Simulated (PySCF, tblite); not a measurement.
# C₆H₇ClGe: geometry, infrared bands and NMR shifts

Wanted: the infrared bands and NMR shifts of C₆H₇ClGe (`Clc1cc[c]([GeH3])cc1`), by calculation.

The runs use tblite 0.8.0 and PySCF 2.14.0, with density-fitted response routines of our own; the level of theory stands in each step. All values are computed, except where a source is named. Atoms are numbered from 0 throughout.

**1. Starting geometry**

15 atoms, charge 0, multiplicity 1; geometry from: force field or distance geometry start.

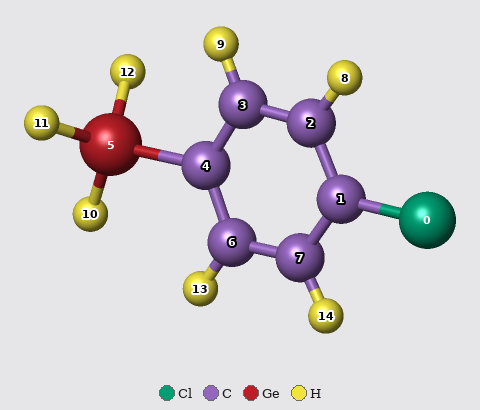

As it starts; chlorine teal, carbon purple, germanium red, hydrogen yellow, atoms numbered; sticks join atoms by distance.

**2. Optimising the geometry with GFN2-xTB**

What the job is given:

```
{"job": {"kind": "relax", "xc": "GFN2-xTB", "basis": "xTB"}, "charge": 0, "multiplicity": 1}
Cl    -3.870100    -0.571300     0.157600
C     -2.150800    -0.309600     0.071200
C     -1.579000     0.905100     0.431900
C     -0.223400     1.147300     0.368900
C      0.577000     0.093000    -0.030400
Ge     2.480700     0.344100    -0.135400
C      0.085400    -1.140000    -0.400000
C     -1.273600    -1.325000    -0.326500
H     -2.283300     1.690300     0.750600
H      0.195900     2.113900     0.661100
H      3.223400    -1.028000    -0.239000
H      2.871900     1.317600    -1.266100
H      2.948700     0.964100     1.243500
H      0.755300    -1.938800    -0.720100
H     -1.762500    -2.254800    -0.589200
```

Command:

```bash
$ OMP_NUM_THREADS=1 python probes_run.py task.json out
```

The driver reads the jobs from task.json and runs them one after another.

Standard output:

```text
step      E/eV     max force
  0    -621.98408    1.827
  1    -622.12423    1.093
  2    -622.20683    0.557
  3    -622.23609    0.316
  4    -622.24568    0.328
  5    -622.25171    0.204
  6    -622.25686    0.195
  7    -622.26152    0.209
  8    -622.26481    0.214
  9    -622.26662    0.138
 10    -622.26768    0.087
 11    -622.26862    0.074
 12    -622.26943    0.066
 13    -622.26999    0.052
 14    -622.27035    0.052
 15    -622.27059    0.042
 16    -622.27075    0.039
 17    -622.27085    0.027
 18    -622.27092    0.019
 19    -622.27098    0.021
 20    -622.27103    0.017
 21    -622.27106    0.011
 22    -622.27108    0.013
 23    -622.27109    0.012
 24    -622.27111    0.017
 25    -622.27113    0.019
 26    -622.27116    0.012
 27    -622.27118    0.013
 28    -622.27121    0.016
 29    -622.27125    0.028
 30    -622.27130    0.031
 31    -622.27134    0.020
 32    -622.27136    0.020
 33    -622.27140    0.026
 34    -622.27143    0.025
 35    -622.27147    0.018
 36    -622.27148    0.009
```

The steps of the relaxation: (not every step is listed)

```csv
step,energy from step 0 (eV),largest force (eV/Å)
0,0.0000,1.8269
1,-0.1402,1.0925
2,-0.2228,0.5565
3,-0.2520,0.3156
4,-0.2616,0.3278
5,-0.2676,0.2043
6,-0.2728,0.1948
7,-0.2774,0.2090
8,-0.2807,0.2137
10,-0.2836,0.0873
12,-0.2854,0.0665
14,-0.2863,0.0520
16,-0.2867,0.0394
18,-0.2868,0.0192
20,-0.2870,0.0171
22,-0.2870,0.0127
24,-0.2870,0.0171
26,-0.2871,0.0123
28,-0.2871,0.0157
30,-0.2872,0.0307
31,-0.2873,0.0204
32,-0.2873,0.0196
33,-0.2873,0.0264
34,-0.2874,0.0246
35,-0.2874,0.0181
36,-0.2874,0.0085
```

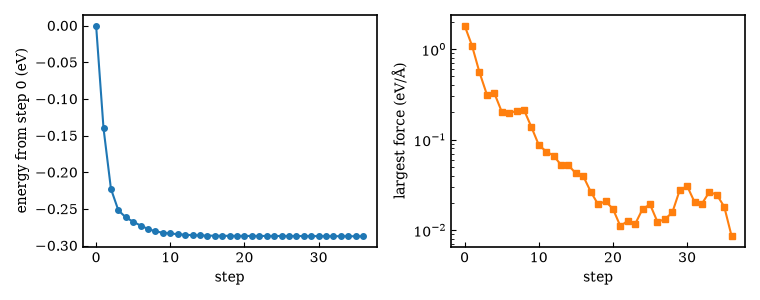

Energy and largest force along the relaxation.

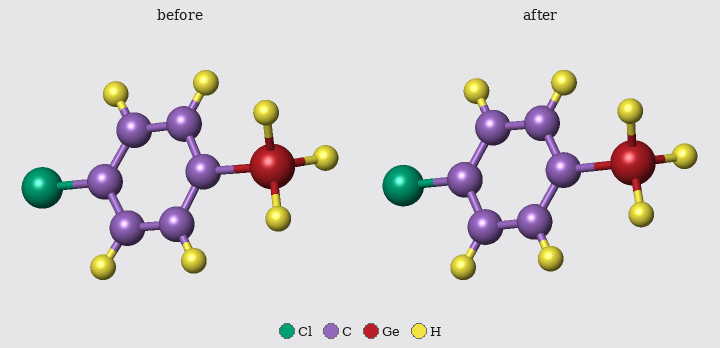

Before and after, at one scale.

Distances of close pairs at the start and the end, largest changes first:

```csv
bond,before (Å),after (Å),change (Å)
Ge5–H12,1.583,1.494,-0.089
Ge5–H10,1.564,1.493,-0.071
Ge5–H11,1.542,1.495,-0.048
C4–Ge5,1.923,1.953,+0.030
C2–H8,1.102,1.079,-0.023
C1–C7,1.400,1.385,-0.014
Cl0–C1,1.741,1.730,-0.012
C3–H9,1.093,1.082,-0.011
```

The end geometry stands in the next job.

**3. Harmonic vibrations with GFN2-xTB**

What the job is given:

```
{"job": {"kind": "ir", "xc": "GFN2-xTB", "basis": "xTB"}, "charge": 0, "multiplicity": 1}
Cl    -3.858420    -0.548199     0.136718
C     -2.146941    -0.306382     0.071687
C     -1.615449     0.921927     0.432006
C     -0.246362     1.103087     0.382173
C      0.601605     0.078108    -0.021526
Ge     2.532034     0.364764    -0.088778
C      0.042709    -1.142302    -0.379010
C     -1.324707    -1.343825    -0.336128
H     -2.267959     1.721171     0.748307
H      0.172599     2.059850     0.664842
H      3.245508    -0.931802    -0.285569
H      2.905681     1.277876    -1.211864
H      3.018255     0.999956     1.173097
H      0.688691    -1.950797    -0.694585
H     -1.751658    -2.295442    -0.613285
```

Standard output:

```text
mode    cm-1     km/mol
  1      11.9      0.01
  2      75.5      0.21
  3     139.1      0.37
  4     236.6      1.64
  5     239.8      2.13
  6     289.2      0.11
  7     363.9      0.04
  8     437.9      2.75
  9     468.7     10.11
 10     515.7     83.85
 11     527.7    101.22
 12     599.4      1.68
 13     663.1     11.44
 14     714.3      0.06
 15     776.1    571.82
 16     790.0      3.48
 17     845.5    111.47
 18     864.4     15.00
 19     865.7     92.35
 20     906.5      0.14
 21     918.7      0.04
 22     980.0      4.86
 23    1102.8      3.65
 24    1117.7     34.93
 25    1128.2      2.70
 26    1191.5      0.79
 27    1261.0      0.11
 28    1312.8      0.22
 29    1383.5      9.93
 30    1446.6     12.80
 31    1566.7      3.64
 32    1573.7     55.29
 33    1995.8    188.82
 34    2074.9    444.76
 35    2088.6    395.10
 36    3050.8     27.77
 37    3052.6     22.18
 38    3095.7     11.34
 39    3096.8     16.13
```

The strongest bands and the atoms that carry them (share of the mass-weighted mode):

```csv
cm⁻¹,km/mol,atoms
516,83.8,"H10 44 %, H12 25 %, H11 15 %"
528,101.2,"H11 30 %, H12 22 %, C4 12 %"
776,571.8,"H10 35 %, H12 31 %, H11 27 %"
846,111.5,"H10 51 %, H12 27 %, H11 19 %"
866,92.3,"H11 42 %, H12 33 %, H10 11 %"
1996,188.8,"H11 36 %, H12 33 %, H10 30 %"
2075,444.8,"H11 57 %, H12 38 %"
2089,395.1,"H10 65 %, H12 28 %"
```

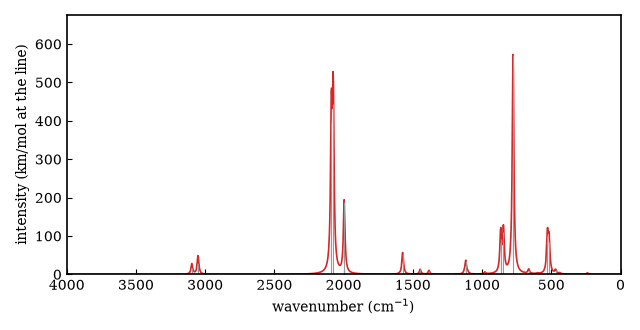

The infrared spectrum from these modes, unscaled. Lines are broadened to a width of 14 cm⁻¹ (Lorentzian).

**4. Nuclear shieldings: PBE0/pcSseg-1**

Settings changed since step 3:

```diff
@@ -1,2 +1,2 @@
-{"job": {"kind": "ir", "xc": "GFN2-xTB", "basis": "xTB"}, "charge": 0, "multiplicity": 1}
+{"job": {"kind": "nmr", "xc": "PBE0", "basis": "pcSseg-1"}, "charge": 0, "multiplicity": 1}
 Cl    -3.858420    -0.548199     0.136718
```

Level: GIAO PBE0/pcSseg-1 NMR shielding, non-relativistic, gas phase.

Standard output:

```text
coarse grid: 62120 points
cycle   1  E = -2769.0144772903  dE =  6.466e-01  |g| = 8.916e-01  |ddm| = 4.118e+00
cycle   2  E = -2768.9825107673  dE =  3.197e-02  |g| = 9.215e-01  |ddm| = 1.093e+00
cycle   3  E = -2769.0742978472  dE = -9.179e-02  |g| = 1.581e-01  |ddm| = 7.112e-01
cycle   4  E = -2769.0790684238  dE = -4.771e-03  |g| = 8.594e-02  |ddm| = 2.376e-01
cycle   5  E = -2769.0809187807  dE = -1.850e-03  |g| = 9.688e-03  |ddm| = 9.514e-02
cycle   6  E = -2769.0809400831  dE = -2.130e-05  |g| = 2.777e-03  |ddm| = 1.492e-02
cycle   7  E = -2769.0809416068  dE = -1.524e-06  |g| = 7.586e-04  |ddm| = 3.610e-03
final grid: 129640 points
cycle   8  E = -2769.0809578211  dE = -1.898e-09  |g| = 8.675e-04  |ddm| = 2.207e-03
cycle   9  E = -2769.0809577399  dE =  8.125e-08  |g| = 1.082e-03  |ddm| = 1.595e-03
cycle  10  E = -2769.0809579647  dE = -2.248e-07  |g| = 1.050e-04  |ddm| = 9.167e-04
cycle  11  E = -2769.0809579674  dE = -2.742e-09  |g| = 2.648e-05  |ddm| = 1.333e-04
cycle  12  E = -2769.0809579676  dE = -1.610e-10  |g| = 5.704e-06  |ddm| = 3.448e-05
converged SCF energy = -2769.0809579676

GIAO shielding tensors (ppm)
atom      isotropic    diamagn.    paramagn.     s11        s22        s33       span
  0 Cl     708.751    1144.635    -435.884    543.867    582.606    999.780    455.913
  1 C       39.232     255.635    -216.403    -58.694     50.225    126.165    184.859
  2 C       52.660     249.893    -197.232    -46.880     46.849    158.012    204.892
  3 C       45.044     252.289    -207.245    -68.438     37.454    166.116    234.555
  4 C       52.074     261.975    -209.901    -43.059     13.567    185.715    228.774
  5 Ge    1559.245    2753.583   -1194.339   1440.379   1548.304   1689.050    248.671
  6 C       44.648     251.684    -207.036    -68.214     39.656    162.501    230.715
  7 C       52.500     249.846    -197.346    -46.703     46.499    157.704    204.407
  8 H       24.106      30.451      -6.345     19.725     23.725     28.867      9.142
  9 H       23.966      32.161      -8.195     19.158     23.032     29.707     10.548
 10 H       27.752      28.426      -0.673     20.506     23.465     39.285     18.779
 11 H       27.477      28.153      -0.677     21.026     22.476     38.928     17.903
 12 H       27.523      28.271      -0.747     20.543     22.994     39.032     18.489
 13 H       23.932      32.141      -8.209     19.109     23.221     29.467     10.358
 14 H       24.122      30.432      -6.310     19.747     23.731     28.887      9.140
```

It took 61 s on 1 thread of Arm Neoverse N1, shared host; peak memory 0.85 GiB.

Shifts follow as δ = σ(reference) − σ, with reference shieldings (ppm) from runs at the same level and on the same kind of geometry: 1H TMS 31.72, 13C TMS 186.9, 73Ge GeMe4 1331, 35Cl HCl 950. The references are single molecules in the gas phase. Atoms listed in one row are averaged.

```csv
atoms,environment,σ (ppm),δ (ppm)
C1,aromatic carbon bearing chlorine,39.2,147.7
"C3, C6",aromatic CH,44.8,142.1
C4,substituted aromatic carbon,52.1,134.9
"C2, C7",aromatic CH,52.6,134.3
"H9, H13",hydrogen on an aromatic CH,23.95,7.77
"H8, H14",hydrogen on an aromatic CH,24.11,7.60
"H10, H11, H12",hydrogen on a germanium bonded to C,27.58,4.13
Cl0,chlorine bonded to C,709,241
Ge5,"germanium bonded to C, 3 H",1559,-228
```

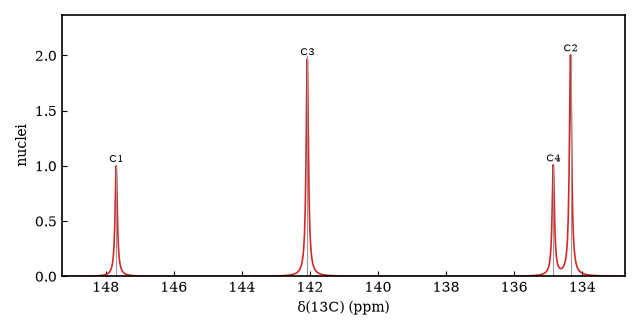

13C lines at the computed shifts, without couplings. Lines are broadened to a width of 0.08 ppm (Lorentzian).

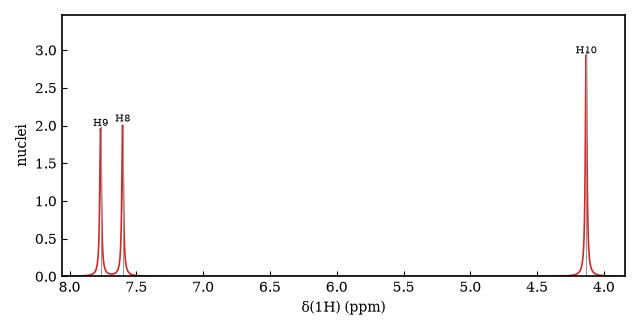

1H lines at the computed shifts, without couplings. Lines are broadened to a width of 0.01 ppm (Lorentzian).

The run also stored atomic charges by several schemes (e):

```csv
atoms,Mulliken,IAO,Hirshfeld,ESP fit
Cl0,-0.08,-0.03,-0.03,-0.08
C1,-0.25,0.00,0.02,-0.06
"C2, C7",0.07,-0.16,-0.06,-0.03
"C3, C6",-0.04,-0.13,-0.04,-0.22
C4,-0.45,-0.24,-0.09,0.02
Ge5,0.40,0.49,0.30,0.19
```

Mulliken charges:

Cl0 -0.08; C1 -0.25; C2 0.07; C3 -0.05; C4 -0.45; Ge5 0.40; C6 -0.04; C7 0.07; H8 0.10; H9 0.09; H10 -0.02; H11 -0.01; H12 -0.01; H13 0.09; H14 0.10

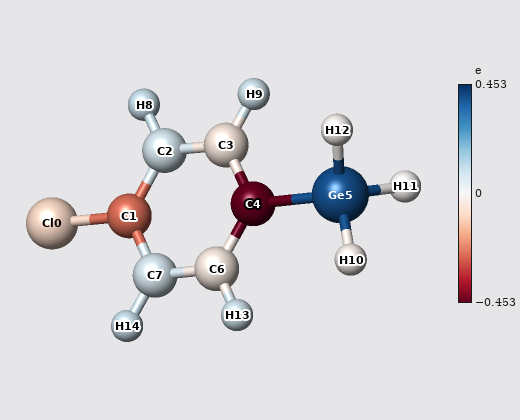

Mulliken charges, as colours on the atoms.

Mayer bond orders: Cl0–C1 1.09, C1–C2 1.35, C2–C3 1.45, C3–C4 1.39, C4–Ge5 0.85, C4–C6 1.40, C6–C7 1.44, C7–C1 1.35.

Ring of atoms C1, C2, C3, C4, C6, C7: NICS(0) -8.4, NICS(1) -11.0, NICS(1)zz -26.9 ppm (means of both faces).

**5. Summary of results**

| quantity | value |
| --- | --- |
| strongest single infrared mode (GFN2-xTB) | 776 cm⁻¹, 572 km/mol |
| zero-point energy (GFN2-xTB) | 62.6 kcal/mol |
| 13C shifts against TMS (PBE0/pcSseg-1, means over atoms taken as alike) | 147.7, 142.1, 134.9, 134.3 ppm |
| 1H shifts against TMS (PBE0/pcSseg-1, means over atoms taken as alike) | 7.77, 7.60, 4.13 ppm |
| 35Cl shifts against HCl (PBE0/pcSseg-1) | 241 ppm |
| 73Ge shifts against GeMe4 (PBE0/pcSseg-1) | -228 ppm |

Relaxing lowered the energy by 0.287 eV in 36 steps; the close pair that moved most is Ge5–H12, from 1.583 to 1.494 Å. No mode is imaginary among the 39: a minimum at this level. The strongest single mode, at 776 cm⁻¹, is spread over several atoms, H10, H12, H11 among them. GFN2-xTB is a fitted tight-binding method: band positions and strengths are rough. Its intensities can rank the bands wrongly. At PBE0/pcSseg-1: Shielding is most anisotropic at Cl0 (span 456 ppm, paramagnetic term -436 ppm). NICS(1)zz of -27 ppm above the planar ring from C1 marks a diatropic (aromatic) ring current. Spin-orbit coupling is left out, which matters for shieldings and couplings at and beside the heavy atoms.
